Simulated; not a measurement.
# Gate voltage at the highest density: Zr2C(OH)2 MXene monolayer

A layer charged from two gates alike needs a voltage that grows with the carrier density; the slope is e over the total capacitance.

How it was computed: unnamed code, plane waves with PAW datasets (the program's set soft_2), LDA; isolated slab, charged sheets 6 Å from the outer atoms behind model barriers, atoms held, Fermi-Dirac smearing of 0.02585 eV. The voltage is that of the gates (their mean) against the layer's Fermi level, from the uncharged case, which has no gap over 0.05 eV.

| run | added electrons (10¹³ per cm²) | gate voltage (V) |
| --- | --- | --- |
| run 1 | 1.00 | 0.33 |
| run 2 | 3.00 | 0.97 |
| run 3 | 10.00 | ? |

Q: Estimate the withheld value from the rows shown.

Two rows fix a line: slope = (0.97 − 0.33) / (3.00 − 1.00) = 0.3200, intercept 0.0100. The capacitance is 1.602/0.3200 = 5.01 µF/cm², against 2.95 µF/cm² for plates 6 Å apart in vacuum on both sides; it is the larger, as where the added charge has its centre outside the outer atoms (not examined here). At 10.00 it gives 0.3200 × 10.00 + 0.0100 = 3.21 V, beyond the rows fitted. Rounding of the rows alone allows about ±0.040 V there; two rows can't show whether the line holds.

The run itself gives 3.06 V: a miss of −0.15 V, or 4.9 % of the value. The capacitance rises towards the highest density.

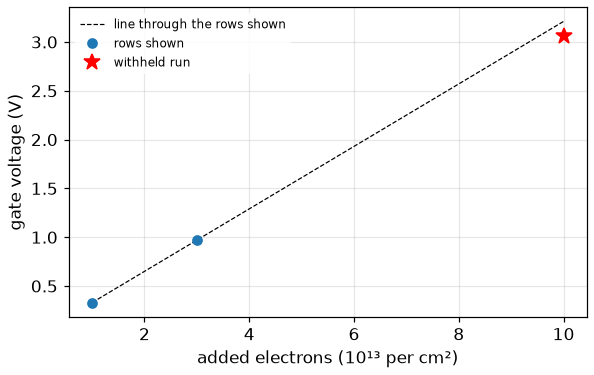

The fit and the withheld run.

Caveats: The gates are model sheets, not atoms, and low densities sample few k-points.

Wall times in the study that this comes from, which may hold more runs than are used here (LDA, Zr2H2CO2, 7 atoms, cutoff 420 eV), all on 4 threads of Arm Neoverse V1, shared host:

| run | charge | k-mesh | wall time |
| --- | --- | --- | --- |
| cell relaxation | 0 | 12×12×1 | 41 s |
| SCF, bands and DOS | 0 | 54×54×1 | 2.3 min |
| SCF | -0.009134 | 54×54×1 | 3.8 min |
| SCF | +0.009134 | 54×54×1 | 3.5 min |
| SCF | -0.027404 | 54×54×1 | 3.7 min |
| SCF | +0.027404 | 54×54×1 | 3.5 min |
| SCF, bands and DOS | -0.09135 | 54×54×1 | 4.2 min |
| SCF, bands and DOS | +0.09135 | 54×54×1 | 3.6 min |
